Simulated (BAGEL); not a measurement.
**C2H6Na2 ((NaMe)2 ring): HF/6-31G(d) (density fitting with qzvpp-jkfit, spherical functions)**

Aim: the energy change on altering one bond length of C2H6Na2 ((NaMe)2 ring) at HF/6-31G* (density fitting with qzvpp-jkfit, spherical functions), from 2 runs. 

The results are computed with BAGEL 1.2.2.

1 further run of the same task is left out (set aside as unsound or not needed).

**1. Starting point**

C2H6Na2 has 10 atoms, charge 0, and is taken as a singlet. Geometry: a GFN2-xTB relaxation, a rough one for these elements and not checked as a minimum.

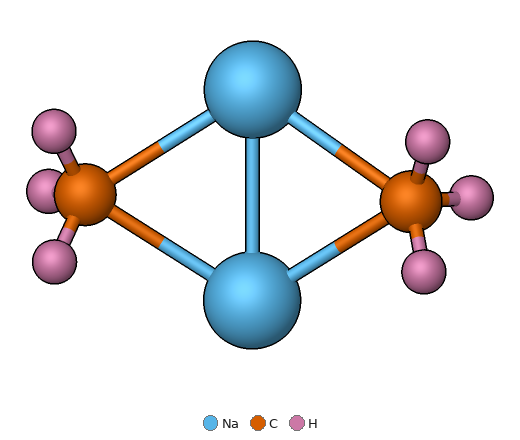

Viewed from a chosen angle; sodium blue, carbon orange, hydrogen pink.

**2. The energy at HF/6-31G(d) (density fitting with qzvpp-jkfit, spherical functions)**

Contents of calc.json:

```json
{ "bagel": [

{
  "title": "molecule",
  "basis": "6-31gs.json",
  "df_basis": "qzvpp-jkfit",
  "angstrom": true,
  "geometry": [
    { "atom": "Na", "xyz": [   -1.385570,    0.356600,   -0.081900 ] },
    { "atom": "C", "xyz": [   -0.121150,    0.068380,    2.188960 ] },
    { "atom": "Na", "xyz": [    1.417690,    0.274930,    0.065600 ] },
    { "atom": "C", "xyz": [    0.122380,   -0.066090,   -2.189170 ] },
    { "atom": "H", "xyz": [   -0.201850,    0.958730,    2.811890 ] },
    { "atom": "H", "xyz": [   -0.980200,   -0.557940,    2.451010 ] },
    { "atom": "H", "xyz": [    0.743600,   -0.482660,    2.573710 ] },
    { "atom": "H", "xyz": [    0.993530,   -0.673440,   -2.453090 ] },
    { "atom": "H", "xyz": [   -0.735510,   -0.668730,   -2.505570 ] },
    { "atom": "H", "xyz": [    0.147090,    0.790220,   -2.861440 ] }
  ]
},
{ "title": "hf" },
{ "title": "print", "file": "orbitals.molden", "orbitals": true }

]}
```

The basis set 6-31G* is read from a file made from the Basis Set Exchange's data (not shown).

On the command line:

```bash
$ BAGEL_NUM_THREADS=1 BAGEL calc.json > calc.out
```

What it wrote:

```text
* using 1 threads per process

  ===============================================================
  ===============================================================

  *** Geometry ***

  { "atom" : "Na", "xyz" : [     -2.618348,      0.673876,     -0.154769 ] },
  { "atom" : "C", "xyz" : [     -0.228940,      0.129219,      4.136535 ] },
  { "atom" : "Na", "xyz" : [      2.679046,      0.519542,      0.123966 ] },
  { "atom" : "C", "xyz" : [      0.231265,     -0.124892,     -4.136932 ] },
  { "atom" : "H", "xyz" : [     -0.381441,      1.811737,      5.313702 ] },
  { "atom" : "H", "xyz" : [     -1.852310,     -1.054354,      4.631738 ] },
  { "atom" : "H", "xyz" : [      1.405200,     -0.912095,      4.863607 ] },
  { "atom" : "H", "xyz" : [      1.877500,     -1.272617,     -4.635668 ] },
  { "atom" : "H", "xyz" : [     -1.389912,     -1.263717,     -4.734841 ] },
  { "atom" : "H", "xyz" : [      0.277960,      1.493299,     -5.407338 ] },

  Number of auxiliary basis functions:      482

  Since a DF basis is specified, we compute 2- and 3-index integrals:
    o Being stored without compression. Storage requirement is 0.022 GB

  Number of basis functions:       76
  Number of electrons      :       40

    * METHOD: MOLECULE                             0.22

  *** RHF ***

  === Nuclear Repulsion ===
   126.8804533356

      * DIIS with orbital gradients will be used.

  === RHF iteration (6-31gs.json) ===
      0       -402.65527640          0.02089561           0.06
      1       -402.80667307          0.00977384           0.05
      2       -402.84818490          0.00112651           0.06
      3       -402.84905288          0.00017870           0.05
      4       -402.84908565          0.00005461           0.06
      5       -402.84908956          0.00001464           0.06
      6       -402.84908990          0.00000409           0.05
      7       -402.84908993          0.00000044           0.06
      8       -402.84908993          0.00000010           0.05
      9       -402.84908993          0.00000003           0.05
     10       -402.84908993          0.00000001           0.05
    * SCF iteration converged.

    * Permanent dipole moment:
           (   -0.019148,    -0.557575,     0.015638) a.u.

    * METHOD: HF                                   0.74

    * METHOD: PRINT                                0.01

  ===============================================================
```

It took 1.1 s on 1 thread of Arm Neoverse V2, shared host; peak memory 0.1 GiB.

**3. The distorted shape at the same level**

Contents of input.json:

```json
{ "bagel" : [

{
  "title" : "molecule",
  "basis" : "6-31gs.json",
  "df_basis" : "qzvpp-jkfit",
  "angstrom" : true,
  "geometry" : [
    { "atom" : "Na", "xyz" : [   -1.516233,    0.447696,   -0.042315 ] },
    { "atom" : "C", "xyz" : [   -0.251813,    0.159476,    2.228545 ] },
    { "atom" : "Na", "xyz" : [    1.287027,    0.366026,    0.105185 ] },
    { "atom" : "C", "xyz" : [   -0.008283,    0.025006,   -2.149585 ] },
    { "atom" : "H", "xyz" : [   -0.332513,    1.049826,    2.851475 ] },
    { "atom" : "H", "xyz" : [   -1.110863,   -0.466844,    2.490595 ] },
    { "atom" : "H", "xyz" : [    0.612937,   -0.391564,    2.613295 ] },
    { "atom" : "H", "xyz" : [    0.993530,   -0.673440,   -2.453090 ] },
    { "atom" : "H", "xyz" : [   -0.866173,   -0.577634,   -2.465985 ] },
    { "atom" : "H", "xyz" : [    0.016427,    0.881316,   -2.821855 ] }
  ]
},
{ "title" : "hf" },
{ "title" : "print", "file" : "orbitals.molden", "orbitals" : true }

]}
```

The basis set 6-31G* is read from a file made from the Basis Set Exchange's data (not shown).

On the command line:

```bash
$ BAGEL_NUM_THREADS=1 BAGEL input.json > input.out
```

What it wrote:

```text
* using 1 threads per process

  ===============================================================
  ===============================================================

  *** Geometry ***

  { "atom" : "Na", "xyz" : [     -2.865265,      0.846023,     -0.079964 ] },
  { "atom" : "C", "xyz" : [     -0.475858,      0.301366,      4.211340 ] },
  { "atom" : "Na", "xyz" : [      2.432129,      0.691689,      0.198771 ] },
  { "atom" : "C", "xyz" : [     -0.015653,      0.047254,     -4.062127 ] },
  { "atom" : "H", "xyz" : [     -0.628359,      1.983884,      5.388507 ] },
  { "atom" : "H", "xyz" : [     -2.099227,     -0.882207,      4.706542 ] },
  { "atom" : "H", "xyz" : [      1.158283,     -0.739949,      4.938412 ] },
  { "atom" : "H", "xyz" : [      1.877500,     -1.272617,     -4.635668 ] },
  { "atom" : "H", "xyz" : [     -1.636830,     -1.091570,     -4.660036 ] },
  { "atom" : "H", "xyz" : [      0.031043,      1.665446,     -5.332533 ] },

  Number of auxiliary basis functions:      482

  Since a DF basis is specified, we compute 2- and 3-index integrals:
    o Being stored without compression. Storage requirement is 0.022 GB

  Number of basis functions:       76
  Number of electrons      :       40

    * METHOD: MOLECULE                             0.23

  *** RHF ***

  === Nuclear Repulsion ===
   126.3380274090

      * DIIS with orbital gradients will be used.

  === RHF iteration (6-31gs.json) ===
      0       -402.64893198          0.02071642           0.05
      1       -402.79527579          0.00974959           0.05
      2       -402.83667688          0.00114301           0.05
      3       -402.83755766          0.00017983           0.05
      4       -402.83759118          0.00006188           0.05
      5       -402.83759545          0.00002327           0.05
      6       -402.83759604          0.00000831           0.05
      7       -402.83759614          0.00000193           0.05
      8       -402.83759614          0.00000038           0.05
      9       -402.83759614          0.00000014           0.05
     10       -402.83759614          0.00000005           0.05
     11       -402.83759614          0.00000002           0.06
     12       -402.83759614          0.00000000           0.05
    * SCF iteration converged.

    * Permanent dipole moment:
           (    0.094993,    -0.640499,    -0.041133) a.u.

    * METHOD: HF                                   0.81

    * METHOD: PRINT                                0.01

  ===============================================================
```

It took 1.2 s on 1 thread of Arm Neoverse V2, shared host; peak memory 0.1 GiB.

**4. Summary of results**

At HF/6-31G* (density fitting with qzvpp-jkfit, spherical functions):

| quantity | value |
| --- | --- |
| first shape: total energy | -402.84909 Eh |
| first shape: dipole moment | 1.42 D |
| first shape: HOMO energy | -6.91 eV |
| first shape: LUMO energy | 0.60 eV |
| first shape: HOMO–LUMO gap | 7.51 eV |
| distorted shape: total energy | -402.83760 Eh |
| distorted shape: dipole moment | 1.65 D |
| distorted shape: HOMO energy | -6.99 eV |
| distorted shape: LUMO energy | 0.56 eV |
| distorted shape: HOMO–LUMO gap | 7.55 eV |
| energy change with the C4–H8 bond stretched from 1.094 to 1.258 Å | 0.313 eV |

In words: With the C4–H8 bond stretched from 1.094 to 1.258 Å the energy rises by 0.31 eV (30.2 kJ/mol). The first shape isn't relaxed at this level, so the change isn't measured from a minimum.
